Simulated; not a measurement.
# Where the states of amorphous Bi₇.₅O₆₅.₄Te₂₇.₁ lie

Amorphous Bi₇.₅O₆₅.₄Te₂₇.₁. The cell has 107 atoms. It was melted and quenched with a machine-learned potential, then relaxed with the functional used here. A PBE calculation by the program (a plane-wave cutoff of 420 eV and the Γ point alone). The curves show what each element contributes.

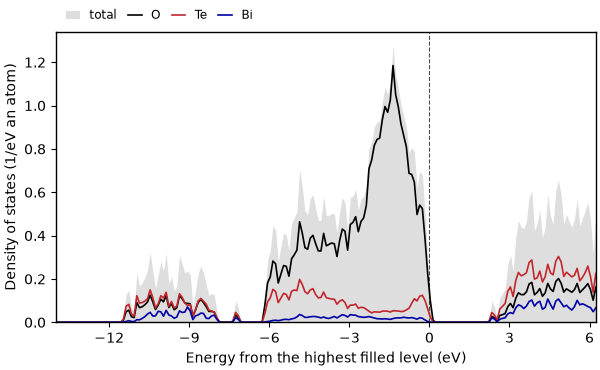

Filled and empty levels are 2.4 eV apart. Only the Γ point was run; other k-points may narrow this a little. The uppermost 1.5 eV of filled states are mostly O p (about 90 %). In the first eV above the gap, Te p has the largest share (about 50 %). Gaps from PBE are as a rule too small. Spin–orbit coupling is left out. Another cell of the same composition would give somewhat different levels, above all at the edges of the gap, where single levels can stand apart from the rest.

The run (SCF and DOS, PBE, Bi8Te29O70, 107 atoms, k-mesh 1×1×1, cutoff 420 eV) took 34 s on 4 threads of Intel Xeon 6975P-C (Granite Rapids), shared host.
